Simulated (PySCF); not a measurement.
Spin–spin coupling calculation of C₄H₂F₄

- system: C₄H₂F₄
- method: PBE0/6-311+G(2d,p) indirect spin-spin coupling, non-relativistic, gas phase (PySCF 2.14.0)

The geometry comes from this level: GFN2-xTB. Figures and captions count atoms from 1; the log counts them from 0 in places.

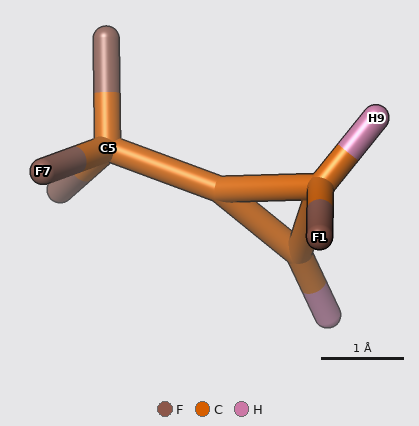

**Figure 1.** The input geometry (stick view, seen at a tilt; atoms are numbered from 1 in the order of the input). Bond lengths as drawn: C–C 1.31 to 1.49 Å, C–F 1.34 to 1.37 Å and C–H 1.06 to 1.08 Å.

Input
```
{"job": {"kind": "j", "xc": "PBE0", "basis": "6-311+G(2d,p)"}, "charge": 0, "multiplicity": 1}
F     -1.816649    -1.103468     1.030409
C     -1.294683    -0.600282    -0.128660
C     -1.080346     0.867679    -0.226237
C     -0.006418     0.137008    -0.058028
C      1.456478     0.049689     0.116534
F      2.040869     1.253579     0.031846
F      1.798981    -0.469580     1.300516
F      2.022075    -0.722156    -0.825972
H     -1.582145    -1.235273    -0.957053
H     -1.529279     1.827458    -0.305882
```

The first line tells a small driver script what to run in PySCF; the rest is the geometry in Å.

Command:
```bash
OMP_NUM_THREADS=1 python <driver script> task.json out
```

What the program printed
```
coarse grid: 9928 points
cycle   1  E = -552.3525545035  dE =  1.546e+00  |g| = 9.904e-01  |ddm| = 3.896e+00
cycle   2  E = -552.1474397633  dE =  2.051e-01  |g| = 1.558e+00  |ddm| = 1.764e+00
cycle   3  E = -552.5107593551  dE = -3.633e-01  |g| = 1.250e-01  |ddm| = 1.046e+00
cycle   4  E = -552.5129712032  dE = -2.212e-03  |g| = 7.718e-02  |ddm| = 2.523e-01
cycle   5  E = -552.5143015222  dE = -1.330e-03  |g| = 1.876e-02  |ddm| = 9.991e-02
cycle   6  E = -552.5143736477  dE = -7.213e-05  |g| = 4.273e-03  |ddm| = 2.537e-02
cycle   7  E = -552.5143771381  dE = -3.490e-06  |g| = 1.346e-03  |ddm| = 5.133e-03
final grid: 101992 points
cycle   8  E = -552.5340842455  dE = -5.718e-05  |g| = 5.853e-03  |ddm| = 9.385e-02
cycle   9  E = -552.5340799958  dE =  4.250e-06  |g| = 8.030e-03  |ddm| = 1.577e-02
cycle  10  E = -552.5340912568  dE = -1.126e-05  |g| = 9.274e-04  |ddm| = 6.729e-03
cycle  11  E = -552.5340913862  dE = -1.294e-07  |g| = 2.491e-04  |ddm| = 1.545e-03
cycle  12  E = -552.5340913962  dE = -1.002e-08  |g| = 7.745e-05  |ddm| = 3.973e-04
cycle  13  E = -552.5340913971  dE = -8.938e-10  |g| = 2.094e-05  |ddm| = 8.150e-05
```

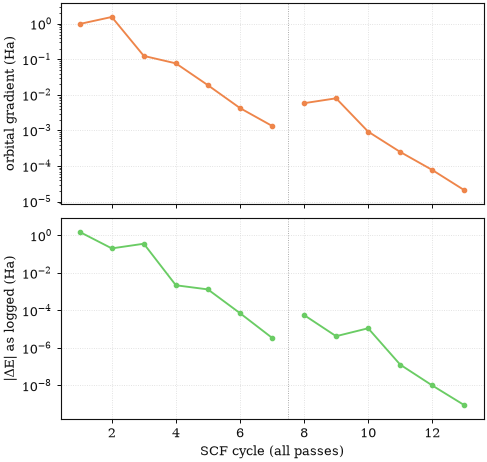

**Figure 2.** Convergence of the self-consistent field: orbital gradient and size of the energy change against the SCF cycle. The dotted line marks the change from a coarse to the final integration grid. The first 7 cycles use a coarse grid, the final grid takes over at cycle 8, and the field converges after 13 cycles in all.

```
converged SCF energy = -552.5340913971

Indirect spin-spin couplings (Hz)
  i      j    bonds     total        FC       PSO       DSO        SD
  0 F    1 C    1   -304.663  -325.223     7.223     0.860    12.478
  0 F    2 C    2     10.320    10.903    -0.942    -0.159     0.517
  0 F    3 C    2     15.337    13.773     0.603    -0.029     0.990
  0 F    4 C    3     -2.670    -1.448    -1.299     0.008     0.069
  0 F    5 F    4     -3.571     2.300    -5.763    -0.931     0.823
  0 F    6 F    4      3.153     3.504     0.901     0.122    -1.375
  0 F    7 F    4      3.439     2.159     3.590    -0.649    -1.661
  0 F    8 H    2     95.026    93.441     5.708    -1.250    -2.872
  0 F    9 H    3     -1.796    -2.152     1.575    -1.329     0.111
  1 C    2 C    1     14.677    16.138    -1.694     0.233         -
  1 C    3 C    1     13.133    14.516    -1.679     0.296         -
  1 C    4 C    2     -0.465    -0.297    -0.207     0.039         -
  1 C    5 F    3      7.246     5.859     0.193    -0.268     1.462
  1 C    6 F    3     -0.753    -0.127    -0.429    -0.043    -0.154
  1 C    7 F    3     -2.699    -2.117    -0.458    -0.002    -0.123
  1 C    8 H    1    206.620   206.034    -0.654     1.239         -
  1 C    9 H    2      0.937     1.065     0.390    -0.518         -
  2 C    3 C    1     51.211    57.528    -6.565     0.248         -
  2 C    4 C    2     -2.163    -2.409     0.244     0.002         -
  2 C    5 F    3      1.415     1.631    -0.656    -0.036     0.477
  2 C    6 F    3      4.987     5.889     1.842    -0.268    -2.476
  2 C    7 F    3      6.535     6.810     2.584    -0.277    -2.583
  2 C    8 H    2      0.118     0.391     0.094    -0.368         -
  2 C    9 H    1    216.860   217.549    -1.529     0.841         -
  3 C    4 C    1    107.105   108.335    -1.707     0.478         -
  3 C    5 F    2     41.021    40.817    -0.363     0.172     0.394
  3 C    6 F    2     40.907    41.359    -2.086     0.186     1.448
  3 C    7 F    2     47.234    46.998    -1.460     0.191     1.506
  3 C    8 H    2     -1.037    -0.802    -0.028    -0.206         -
  3 C    9 H    2     -1.370    -0.839     0.144    -0.675         -
  4 C    5 F    1   -323.415  -299.451   -33.380     1.441     7.975
  4 C    6 F    1   -319.274  -294.979   -33.562     1.446     7.822
  4 C    7 F    1   -312.853  -290.149   -32.396     1.441     8.252
  4 C    8 H    3     -1.508    -1.504     0.048    -0.052         -
  4 C    9 H    3      0.898     0.798     0.249    -0.148         -
  5 F    6 F    2     73.392    47.314   -23.145    -0.344    49.567
  5 F    7 F    2     69.680    50.253   -29.124    -0.337    48.887
  5 F    8 H    4      0.287     0.463     0.943    -1.196     0.077
  5 F    9 H    4      2.296     2.591     0.047    -0.210    -0.131
  6 F    7 F    2    104.624    58.293    -6.369    -0.328    53.029
  6 F    8 H    4      0.457     0.648     0.881    -0.925    -0.147
  6 F    9 H    4     -2.745    -2.624     1.195    -1.159    -0.157
  7 F    8 H    4      2.787     3.124    -0.270     0.074    -0.141
  7 F    9 H    4     -1.966    -2.166     1.410    -1.230     0.019
  8 H    9 H    3     -1.790    -1.472     1.689    -2.006         -
```

Results in brief

| quantity | value |
| --- | --- |
| outcome | converged |
| total energy | −552.534091 hartree |
| HOMO | −9.12 eV |
| LUMO | −1.46 eV |
| dipole moment | 2.59 D |
| hardware | 1 CPU thread, shared host |
| wall time | 47 s |
| peak memory | 0.96 GiB |

Remarks

Settings chosen away from the usual ones: PBE0/6-311+G(2d,p).

Hardware used: one thread of Intel Xeon Platinum 8488C. The machine was shared with other jobs.
